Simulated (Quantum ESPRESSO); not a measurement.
# 1T-ZrS2, 2 layers, AA stacking, stepped through biaxial strain, part 4 of 7

Wanted: a table for 1T-ZrS2, 2 layers, AA stacking against biaxial strain, and what can be fitted to it.

Quantum ESPRESSO 7.5; plane-wave DFT, PBE, GBRV ultrasoft pseudopotentials.

So far. Step 2 (Variable-cell relaxation of the reference):  The last row is no step: it is a fresh SCF in the final cell with a new plane-wave basis, +0 meV from the row before. Step 3 (Relaxation with pw.x, -4 %): The relaxation lowers the energy by 20 meV an atom.

## (6) Bands along a path, -4 %

Bands along a path place the edges.

Contents of m0.bands.in:

```
&control
  prefix = 'm0.bands'
  outdir = './out'
  pseudo_dir = './pseudo'
  calculation = 'bands'
/
&system
  ibrav = 0
  nat = 6
  ntyp = 2
  ecutwfc = 40
  ecutrho = 200
  occupations = 'smearing'
  smearing = 'fd'
  degauss = 0.002
  nbnd = 30
/
&electrons
  conv_thr = 1e-07
  mixing_beta = 0.4
  electron_maxstep = 120
  mixing_mode = 'plain'
/
ATOMIC_SPECIES
  S   32.0600  s_pbe_v1.4.uspp.F.UPF
  Zr  91.2240  zr_pbe_v1.uspp.F.UPF
CELL_PARAMETERS angstrom
  3.49769101824000 0.00000000000000 0.00000000000000
  -1.74884550912000 3.02908927680000 0.00000000000000
  0.00000000000000 0.00000000000000 24.50160826000000
ATOMIC_POSITIONS crystal
  S   0.666666666700 0.333333333300 0.318499284300
  Zr  0.000000000000 0.000000000000 0.380820021300
  S   0.333333333300 0.666666666700 0.443006435300
  S   0.666666666700 0.333333333300 0.556993564700
  Zr  0.000000000000 0.000000000000 0.619179978700
  S   0.333333333300 0.666666666700 0.681500715700
K_POINTS crystal_b
4
  0.0000000000 0.0000000000 0.0000000000 12
  0.5000000000 0.0000000000 0.0000000000 12
  0.3333333333 0.3333333333 0.0000000000 12
  0.0000000000 0.0000000000 0.0000000000 1
```

Command:

```bash
> cp -r out/m0.scf.save out/m0.bands.save
> cp out/m0.scf.xml out/m0.bands.xml
> OMP_NUM_THREADS=1 mpirun -n 4 pw.x -nk 4 -in m0.bands.in > m0.bands.out
```

The program printed:

```text
[banner, memory and clock lines left out]
Program PWSCF v.7.5 starts

          URL

     Atomic positions and unit cell read from directory:
     ./out/m0.bands.save/

     Message from routine setup:
     using ibrav=0 with symmetry is DISCOURAGED, use correct ibrav instead

     G-vector sticks info

     bravais-lattice index     =            0
     lattice parameter (alat)  =       6.6097  a.u.
     unit-cell volume          =    1751.8008 (a.u.)^3
     number of atoms/cell      =            6
     number of atomic types    =            2
     number of electrons       =        48.00
     number of Kohn-Sham states=           30
     kinetic-energy cutoff     =      40.0000  Ry
     charge density cutoff     =     200.0000  Ry
     Exchange-correlation= SLA  PW   PBE  PBE
                           (   1   4   3   4   0   0   0)

     celldm(1)=   6.609678  celldm(2)=   0.000000  celldm(3)=   0.000000
     celldm(4)=   0.000000  celldm(5)=   0.000000  celldm(6)=   0.000000

     crystal axes: (cart. coord. in units of alat)
               a(1) = (   1.000000   0.000000   0.000000 )
               a(2) = (  -0.500000   0.866025   0.000000 )
               a(3) = (   0.000000   0.000000   7.005081 )

     reciprocal axes: (cart. coord. in units 2 pi/alat)
               b(1) = (  1.000000  0.577350 -0.000000 )
               b(2) = (  0.000000  1.154701  0.000000 )
               b(3) = (  0.000000 -0.000000  0.142754 )

     PseudoPot. # 1 for S  read from file:
     ./pseudo/s_pbe_v1.4.uspp.F.UPF
     Pseudo is Ultrasoft + core correction, Zval =  6.0
     Generated by new atomic code, or converted to UPF format
     Using radial grid of  907 points,  6 beta functions with:
                l(1) =   0
                l(2) =   0
                l(3) =   1
                l(4) =   1
                l(5) =   2
                l(6) =   2
     Q(r) pseudized with  8 coefficients,  rinner =    1.300   1.300   1.300
                                                       1.300   1.300

     PseudoPot. # 2 for Zr read from file:
     ./pseudo/zr_pbe_v1.uspp.F.UPF
     Pseudo is Ultrasoft + core correction, Zval = 12.0
     Generated by new atomic code, or converted to UPF format
     Using radial grid of  887 points,  6 beta functions with:
                l(1) =   0
                l(2) =   0
                l(3) =   1
                l(4) =   1
                l(5) =   2
                l(6) =   2
     Q(r) pseudized with  6 coefficients,  rinner =    1.200   1.200   1.200
                                                       1.200   1.200

     atomic species   valence    mass     pseudopotential
     S                 6.00    32.06000     S ( 1.00)
     Zr               12.00    91.22400     Zr( 1.00)

     12 Sym. Ops., with inversion, found

   Cartesian axes

     site n.     atom                  positions (alat units)
         1        S      tau(   1) = (   0.5000000   0.2886751   2.2311132  )
         2        Zr     tau(   2) = (   0.0000000   0.0000000   2.6676750  )
         3        S      tau(   3) = (  -0.0000000   0.5773503   3.1032959  )
         4        S      tau(   4) = (   0.5000000   0.2886751   3.9017849  )
         5        Zr     tau(   5) = (   0.0000000   0.0000000   4.3374058  )
         6        S      tau(   6) = (  -0.0000000   0.5773503   4.7739676  )

     number of k points=    37  Fermi-Dirac smearing, width (Ry)=  0.0020
                       cart. coord. in units 2pi/alat
        k(    1) = (   0.0000000   0.0000000   0.0000000), wk =   0.0540541
        k(    2) = (   0.0416667   0.0240563   0.0000000), wk =   0.0540541
        k(    3) = (   0.0833333   0.0481125   0.0000000), wk =   0.0540541
        k(    4) = (   0.1250000   0.0721688   0.0000000), wk =   0.0540541
        k(    5) = (   0.1666667   0.0962250   0.0000000), wk =   0.0540541
        k(    6) = (   0.2083333   0.1202813   0.0000000), wk =   0.0540541
        k(    7) = (   0.2500000   0.1443376   0.0000000), wk =   0.0540541
        k(    8) = (   0.2916667   0.1683938   0.0000000), wk =   0.0540541
        k(    9) = (   0.3333333   0.1924501   0.0000000), wk =   0.0540541
        k(   10) = (   0.3750000   0.2165064   0.0000000), wk =   0.0540541
        k(   11) = (   0.4166667   0.2405626   0.0000000), wk =   0.0540541
        k(   12) = (   0.4583333   0.2646189   0.0000000), wk =   0.0540541
        k(   13) = (   0.5000000   0.2886751   0.0000000), wk =   0.0540541
        k(   14) = (   0.4861111   0.3127314   0.0000000), wk =   0.0540541
        k(   15) = (   0.4722222   0.3367877   0.0000000), wk =   0.0540541
        k(   16) = (   0.4583333   0.3608439   0.0000000), wk =   0.0540541
        k(   17) = (   0.4444444   0.3849002   0.0000000), wk =   0.0540541
        k(   18) = (   0.4305556   0.4089564   0.0000000), wk =   0.0540541
        k(   19) = (   0.4166667   0.4330127   0.0000000), wk =   0.0540541
        k(   20) = (   0.4027778   0.4570690   0.0000000), wk =   0.0540541
        k(   21) = (   0.3888889   0.4811252   0.0000000), wk =   0.0540541
        k(   22) = (   0.3750000   0.5051815   0.0000000), wk =   0.0540541
        k(   23) = (   0.3611111   0.5292377   0.0000000), wk =   0.0540541
        k(   24) = (   0.3472222   0.5532940   0.0000000), wk =   0.0540541
        k(   25) = (   0.3333333   0.5773503   0.0000000), wk =   0.0540541
        k(   26) = (   0.3055556   0.5292377   0.0000000), wk =   0.0540541
        k(   27) = (   0.2777778   0.4811252   0.0000000), wk =   0.0540541
        k(   28) = (   0.2500000   0.4330127   0.0000000), wk =   0.0540541
        k(   29) = (   0.2222222   0.3849002   0.0000000), wk =   0.0540541
        k(   30) = (   0.1944444   0.3367877   0.0000000), wk =   0.0540541
        k(   31) = (   0.1666667   0.2886751   0.0000000), wk =   0.0540541
        k(   32) = (   0.1388889   0.2405626   0.0000000), wk =   0.0540541
        k(   33) = (   0.1111111   0.1924501   0.0000000), wk =   0.0540541
        k(   34) = (   0.0833333   0.1443376   0.0000000), wk =   0.0540541
        k(   35) = (   0.0555556   0.0962250   0.0000000), wk =   0.0540541
        k(   36) = (   0.0277778   0.0481125   0.0000000), wk =   0.0540541
        k(   37) = (   0.0000000   0.0000000   0.0000000), wk =   0.0540541

     Dense  grid:    83711 G-vectors     FFT dimensions: (  30,  30, 216)

     Smooth grid:    59737 G-vectors     FFT dimensions: (  27,  27, 192)

     The potential is recalculated from file :
     ./out/m0.bands.save/charge-density

     negative rho (up, down):  1.250E-01 0.000E+00
     Starting wfcs are   42 randomized atomic wfcs

     Band Structure Calculation
     Davidson diagonalization with overlap

[...]
-1.9520  -1.8576  -1.7955  -1.6702  -0.9808  -0.3629  -0.2406  -0.0463
     1.3947   1.5668   4.6141   4.6208   5.0996   5.1174

          k = 0.4722 0.3368 0.0000 (  7476 PWs)   bands (ev):

   -47.9242 -47.9242 -26.2663 -26.2662 -25.9821 -25.9819 -25.9573 -25.9573
   -11.1390 -11.0583 -10.4826 -10.4032  -3.9437  -3.9160  -2.6617  -2.3679
    -1.9426  -1.8684  -1.7874  -1.6427  -0.9520  -0.4128  -0.3572  -0.1943
     1.5140   1.6954   4.5740   4.5856   5.0554   5.0760

          k = 0.4583 0.3608 0.0000 (  7462 PWs)   bands (ev):

   -47.9238 -47.9238 -26.2612 -26.2611 -25.9813 -25.9811 -25.9672 -25.9672
   -11.1159 -11.0367 -10.4907 -10.4156  -3.8928  -3.8704  -2.6799  -2.4271
    -1.9259  -1.8694  -1.7727  -1.6118  -0.9128  -0.6167  -0.3993  -0.3938
     1.6756   1.8720   4.5190   4.5361   4.9833   5.0082

          k = 0.4444 0.3849 0.0000 (  7476 PWs)   bands (ev):

   -47.9234 -47.9234 -26.2542 -26.2541 -25.9807 -25.9806 -25.9802 -25.9800
   -11.0846 -11.0075 -10.5019 -10.4327  -3.8227  -3.8076  -2.7047  -2.4996
    -1.9012  -1.8575  -1.7506  -1.5819  -0.8740  -0.8641  -0.6327  -0.4361
     1.8588   2.0721   4.4569   4.4813   4.8856   4.9161

          k = 0.4306 0.4090 0.0000 (  7462 PWs)   bands (ev):

   -47.9229 -47.9229 -26.2453 -26.2452 -25.9971 -25.9971 -25.9789 -25.9788
   -11.0460 -10.9718 -10.5159 -10.4541  -3.7346  -3.7286  -2.7346  -2.5768
    -1.8699  -1.8369  -1.7206  -1.5534  -1.1253  -0.8993  -0.8205  -0.4962
     2.0538   2.2817   4.3897   4.4277   4.7656   4.8027

          k = 0.4167 0.4330 0.0000 (  7468 PWs)   bands (ev):

   -47.9223 -47.9223 -26.2346 -26.2345 -26.0160 -26.0160 -25.9775 -25.9774
   -11.0015 -10.9311 -10.5326 -10.4796  -3.6348  -3.6304  -2.7668  -2.6513
    -1.8400  -1.8185  -1.6829  -1.5257  -1.3802  -1.1254  -0.8139  -0.5762
     2.2572   2.4944   4.3148   4.3773   4.6279   4.6722

          k = 0.4028 0.4571 0.0000 (  7464 PWs)   bands (ev):

   -47.9218 -47.9218 -26.2224 -26.2223 -26.0368 -26.0367 -25.9761 -25.9759
   -10.9526 -10.8871 -10.5515 -10.5085  -3.5276  -3.5120  -2.7985  -2.7177
    -1.8555  -1.8281  -1.6382  -1.5776  -1.4986  -1.3242  -0.8133  -0.6753
     2.4685   2.7073   4.2291   4.3259   4.4790   4.5292

          k = 0.3889 0.4811 0.0000 (  7464 PWs)   bands (ev):

   -47.9212 -47.9212 -26.2087 -26.2086 -26.0586 -26.0586 -25.9747 -25.9745
   -10.9012 -10.8419 -10.5721 -10.5401  -3.4088  -3.3827  -2.8268  -2.7718
    -2.0133  -1.9151  -1.6167  -1.5870  -1.4730  -1.4318  -0.8293  -0.7908
     2.6886   2.9193   4.1324   4.2547   4.3373   4.3795

          k = 0.3750 0.5052 0.0000 (  7476 PWs)   bands (ev):

   -47.9207 -47.9207 -26.1937 -26.1936 -26.0809 -26.0808 -25.9734 -25.9732
   -10.8497 -10.7981 -10.5937 -10.5735  -3.2810  -3.2471  -2.8492  -2.8100
    -2.2337  -2.0815  -1.5736  -1.5316  -1.4511  -1.4416  -0.9186  -0.8587
     2.9181   3.1285   4.0276   4.1207   4.2303   4.2458

          k = 0.3611 0.5292 0.0000 (  7476 PWs)   bands (ev):

   -47.9203 -47.9203 -26.1776 -26.1775 -26.1028 -26.1028 -25.9724 -25.9722
   -10.8009 -10.7593 -10.6150 -10.6065  -3.1483  -3.1156  -2.8628  -2.8266
    -2.4491  -2.2694  -1.5163  -1.4707  -1.4267  -1.4163  -1.0536  -0.8942
     3.1571   3.3291   3.9187   3.9595   4.0929   4.1712

          k = 0.3472 0.5533 0.0000 (  7482 PWs)   bands (ev):

   -47.9200 -47.9200 -26.1605 -26.1605 -26.1237 -26.1236 -25.9717 -25.9715
   -10.7592 -10.7329 -10.6337 -10.6335  -3.0248  -3.0133  -2.8583  -2.8106
    -2.6411  -2.4344  -1.4658  -1.4197  -1.4001  -1.3737  -1.1896  -0.9247
     3.4036   3.4992   3.7998   3.8081   3.9948   4.0914

          k = 0.3333 0.5774 0.0000 (  7470 PWs)   bands (ev):

   -47.9199 -47.9199 -26.1431 -26.1431 -26.1424 -26.1424 -25.9715 -25.9713
   -10.7326 -10.7326 -10.6429 -10.6429  -2.9725  -2.9725  -2.7967  -2.7832
    -2.7832  -2.5128  -1.4319  -1.4319  -1.3324  -1.3324  -1.3062  -0.9371
     3.5717   3.6076   3.6971   3.6971   4.0060   4.0060

          k = 0.3056 0.5292 0.0000 (  7477 PWs)   bands (ev):

   -47.9204 -47.9204 -26.1734 -26.1733 -26.1059 -26.1059 -25.9726 -25.9724
   -10.7924 -10.7415 -10.6319 -10.6246  -3.1246  -3.0626  -2.8684  -2.8039
    -2.5093  -2.3022  -1.5514  -1.5162  -1.4155  -1.2759  -1.1271  -0.8857
     3.3667   3.4142   3.5082   3.8279   4.1803   4.3262

          k = 0.2778 0.4811 0.0000 (  7453 PWs)   bands (ev):

   -47.9219 -47.9218 -26.1905 -26.1904 -26.0687 -26.0686 -25.9763 -25.9761
   -10.8675 -10.7752 -10.6546 -10.6248  -3.2401  -3.1863  -2.8796  -2.7439
    -2.2186  -1.9934  -1.6817  -1.6166  -1.4824  -1.2733  -0.9137  -0.7583
     3.1589   3.1919   3.3501   3.6564   4.6287   4.6624

          k = 0.2500 0.4330 0.0000 (  7489 PWs)   bands (ev):

   -47.9244 -47.9244 -26.1915 -26.1915 -26.0328 -26.0327 -25.9824 -25.9822
   -10.9463 -10.8041 -10.7252 -10.6792  -3.2278  -3.1932  -2.9075  -2.6797
    -1.9982  -1.7291  -1.7007  -1.6342  -1.5623  -1.3271  -0.6852  -0.5850
     2.9860   3.0063   3.2047   3.5014   4.8638   4.8860

          k = 0.2222 0.3849 0.0000 (  7475 PWs)   bands (ev):

   -47.9281 -47.9281 -26.1758 -26.1757 -26.0045 -26.0044 -25.9858 -25.9857
   -11.0422 -10.8299 -10.8235 -10.7835  -3.1440  -3.0658  -2.8865  -2.6528
    -2.0421  -1.6490  -1.6133  -1.5069  -1.4603  -1.3312  -0.4564  -0.3795
     2.8085   2.8899   3.0729   3.3646   4.9026   4.9069

          k = 0.1944 0.3368 0.0000 (  7505 PWs)   bands (ev):

   -47.9327 -47.9327 -26.1444 -26.1443 -26.0084 -26.0081 -25.9627 -25.9627
   -11.1837 -10.9596 -10.9074 -10.8201  -3.1345  -2.8262  -2.6584  -2.6467
    -2.2733  -1.7699  -1.4439  -1.3086  -1.2452  -1.1946  -0.2509  -0.1552
     2.6774   2.8014   2.9684   3.2388   4.7600   4.7995

          k = 0.1667 0.2887 0.0000 (  7477 PWs)   bands (ev):

   -47.9379 -47.9379 -26.1000 -26.1000 -26.0216 -26.0213 -25.9357 -25.9357
   -11.3707 -11.1490 -10.9595 -10.8175  -3.1635  -2.6882  -2.5159  -2.4644
    -2.2802  -1.9415  -1.3138  -1.1286  -0.9655  -0.9583  -0.1017   0.0663
     2.6073   2.7480   2.9052   3.1202   4.4416   4.5987

          k = 0.1389 0.2406 0.0000 (  7473 PWs)   bands (ev):

   -47.9434 -47.9434 -26.0473 -26.0472 -26.0361 -26.0358 -25.9123 -25.9123
   -11.5748 -11.3503 -10.9911 -10.8066  -3.2369  -2.6963  -2.6520  -2.2640
    -1.9248  -1.8826  -1.1916  -1.0408  -0.6145  -0.6030  -0.0431   0.2506
     2.5938   2.7332   2.8781   3.0119   4.0685   4.3131

          k = 0.1111 0.1925 0.0000 (  7509 PWs)   bands (ev):

   -47.9487 -47.9487 -26.0505 -26.0500 -25.9917 -25.9917 -25.8931 -25.8931
   -11.7710 -11.5436 -11.0113 -10.7921  -3.3971  -2.7767  -2.6079  -2.2374
    -1.7062  -1.6638  -0.8828  -0.8368  -0.2523  -0.2074  -0.0856   0.3603
     2.6144   2.7417   2.8456   2.9094   3.7018   4.0040

          k = 0.0833 0.1443 0.0000 (  7527 PWs)   bands (ev):

   -47.9534 -47.9534 -26.0632 -26.0627 -25.9396 -25.9396 -25.8782 -25.8782
   -11.9415 -11.7123 -11.0246 -10.7773  -3.5851  -2.9169  -2.4255  -2.1261
    -1.6504  -1.6427  -0.4135  -0.3910  -0.2476   0.1450   0.1804   0.3807
     2.6420   2.7382   2.7603   2.7969   3.3608   3.7100

          k = 0.0556 0.0962 0.0000 (  7545 PWs)   bands (ev):

   -47.9571 -47.9571 -26.0732 -26.0727 -25.8970 -25.8970 -25.8677 -25.8677
   -12.0728 -11.8428 -11.0332 -10.7650  -3.7430  -3.0506  -2.1636  -1.9616
    -1.6933  -1.6686  -0.5388   0.0758   0.2114   0.3170   0.4760   0.5541
     2.6320   2.6484   2.6543   2.6947   3.0581   3.4568

          k = 0.0278 0.0481 0.0000 (  7549 PWs)   bands (ev):

   -47.9594 -47.9594 -26.0796 -26.0790 -25.8691 -25.8691 -25.8615 -25.8615
   -12.1555 -11.9252 -11.0381 -10.7569  -3.8451  -3.1410  -1.8784  -1.8112
    -1.7326  -1.7033  -0.8215   0.1542   0.6013   0.6743   0.7271   0.8054
     2.5179   2.5408   2.5642   2.5794   2.8614   3.2914

          k = 0.0000 0.0000 0.0000 (  7557 PWs)   bands (ev):

   -47.9602 -47.9602 -26.0818 -26.0812 -25.8594 -25.8594 -25.8594 -25.8594
   -12.1837 -11.9534 -11.0397 -10.7541  -3.8803  -3.1726  -1.7478  -1.7478
    -1.7177  -1.7177  -0.9828   0.1131   0.7988   0.7988   0.8988   0.8988
     2.4728   2.4728   2.4954   2.4954   2.8178   3.2393

     XML data file, pseudopotentials, collected wavefunctions

                                        0.00s GPU  (     368 calls)
```

Elapsed: 44 s, on 4 MPI ranks of Arm Neoverse V1, shared host; peak memory 0.42 GiB; 2.9 min of CPU time.

Band numbers count within the set of bands kept for display. The electronic bands at the labelled points (eV, zero at the highest filled level of the SCF mesh; v1 is the highest filled band, c1 the lowest empty one):

```tsv
point	v4	v3	v2	v1	c1	c2	c3	c4
Γ	-0.10	-0.10	0.00	0.00	1.57	1.57	1.60	1.60
M	-1.89	-1.26	-1.08	-0.89	0.45	0.62	3.73	3.73
K	-2.23	-2.23	-2.21	-1.84	2.67	2.71	2.80	2.80
Γ	-0.10	-0.10	0.00	0.00	1.57	1.57	1.60	1.60
```

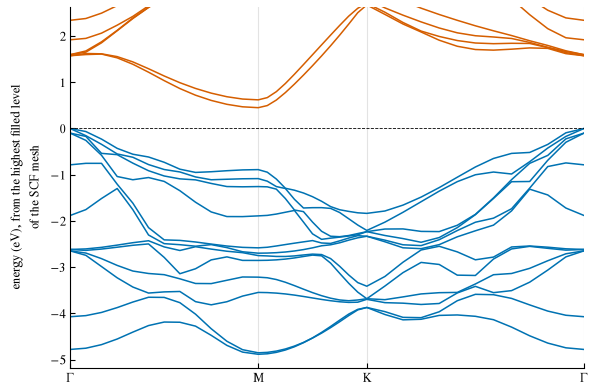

Electronic bands along the path; lines of filled and empty bands in two colours.

Along this path the valence top lies at Γ and the conduction bottom at M.

(Part 4 of 7 ends here.)

[Logs are printed without paths, hosts, clocks, repeated set-up lines and the standing remarks that a program may print on its own settings, such as how far it seeks lower states.]

[Hosts, paths, dates, database ids (printed as entryN), source tags and the programs' standing remarks are cut or masked in the printed files.]

[Maps of the electrostatic potential energy from the unnamed code leave out the sawtooth potential of an applied field or a dipole correction, so their vacuum need not be flat; planar profiles and work functions include it.]
